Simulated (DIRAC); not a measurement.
# PBE0/dyall-cv2z (X2C-1eSO, uncontracted yes) run of F2

Aim: a point of an energy scan of F2. 

The results are computed with DIRAC 26.1 (patched).

18 further runs of the same task are left out: 18 set aside as unsound or not needed.

### Step 1. The system as given

F2: 2 atoms, total charge 0, spin state singlet.

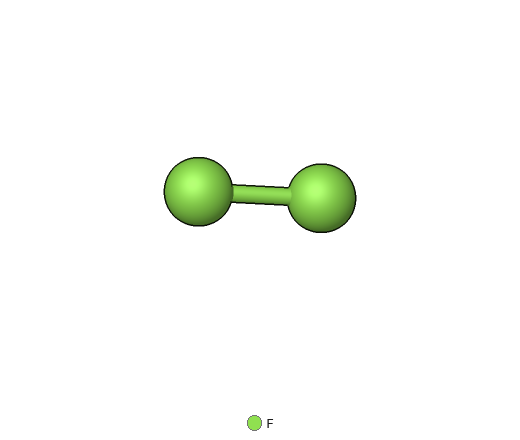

The structure, seen from a chosen angle (fluorine green).

### Step 2. A point of an energy scan at PBE0/dyall-cv2z (X2C-1eSO, uncontracted yes)

F2.mol

```
DIRAC
F2
basis from the library
C   1              A
        9.    2
F1        0.00000000      0.00000000      0.00000000
F2        0.00000000      0.00000000      1.33826000
LARGE BASIS dyall.cv2z
FINISH
```

job.inp

```
**DIRAC
.TITLE
 F2, X2C-1eSO
.WAVE FUNCTION
**HAMILTONIAN
.X2C
.NOAMFI
.DFT
PBE0
**INTEGRALS
*READIN
.UNCONTRACT
**WAVE FUNCTION
.SCF
*END OF
```

Command:

```
$ pam --inp=job.inp --mol=F2.mol --noarch --mw=122 --aw=276
```

The program printed:

```text
[...]
It.    1    -77.82253415472      0.00D+00  0.00D+00  0.00D+00               0.00694700s   Atom. scrpot
[...]
It.   10    -199.5764055731      2.56D-13 -2.05D-08  3.31D-08   DIIS   8    0.04100000s   LL
[...]
* Convergence after   10 iterations.
[...]
                                   TOTAL ENERGY
                                   ------------
   Charge of molecule : 0
   Electronic energy                        :    -231.60557333879902
   Other contributions to the total energy
   Nuclear repulsion energy                 :      32.02916776565391
[...]
   Total energy                             :    -199.57640557314511
[...]
  * Closed shell, f = 1.0000
   -24.89797381112  ( 2)       -1.43150296729  ( 2)       -0.63710697782  ( 2)       -0.42057708003  ( 2)
  * Virtual eigenvalues, f = 0.0000
     0.57200641179  ( 2)        0.60674943142  ( 2)        0.74859503545  ( 2)        2.73210987592  ( 2)        2.92513707885  ( 2)
     3.24941138193  ( 2)        3.81675606798  ( 2)        5.26605193470  ( 2)       10.96020661931  ( 2)       11.23846508895  ( 2)
[...]
  * Closed shell, f = 1.0000
    -0.41836933444  ( 2)
  * Virtual eigenvalues, f = 0.0000
     0.60734030144  ( 2)        2.92758344748  ( 2)        3.41978661388  ( 2)        3.81732653706  ( 2)       10.96954307237  ( 2)
    41.67055491763  ( 2)      192.00077079873  ( 2)
[...]
  * Closed shell, f = 1.0000
   -24.89790606404  ( 2)       -1.12686804320  ( 2)       -0.57879784538  ( 2)
  * Virtual eigenvalues, f = 0.0000
    -0.09311080858  ( 2)        0.44397761825  ( 2)        0.49124701232  ( 2)        1.28847541197  ( 2)        2.62574964159  ( 2)
     2.78979280043  ( 2)        3.21969736419  ( 2)        4.83422577739  ( 2)        6.21336071504  ( 2)       10.80750754336  ( 2)
[...]
  * Closed shell, f = 1.0000
    -0.57695572084  ( 2)
  * Virtual eigenvalues, f = 0.0000
     0.49203059476  ( 2)        2.62816441945  ( 2)        3.22038738384  ( 2)        3.50368055229  ( 2)       10.87033369214  ( 2)
    41.59587044761  ( 2)      191.94723144376  ( 2)
[...]
* HOMO - LUMO gap:
    E(LUMO) :    -0.09311081 au (symmetry E1u)
  - E(HOMO) :    -0.41836933 au (symmetry E1g)
  ------------------------------------------
    gap     :     0.32525853 au
[...]
```

Run time: 0.66 s. Hardware: 1 thread of Arm Neoverse V2, shared host; peak memory 0.074 GiB.

### Step 3. Summary of results

At PBE0/dyall-cv2z (X2C-1eSO, uncontracted yes):

| quantity | value |
| --- | --- |
| total energy | -199.57641 Eh |
| HOMO energy | -11.38 eV |
| LUMO energy | -2.53 eV |
| HOMO–LUMO gap | 8.85 eV |
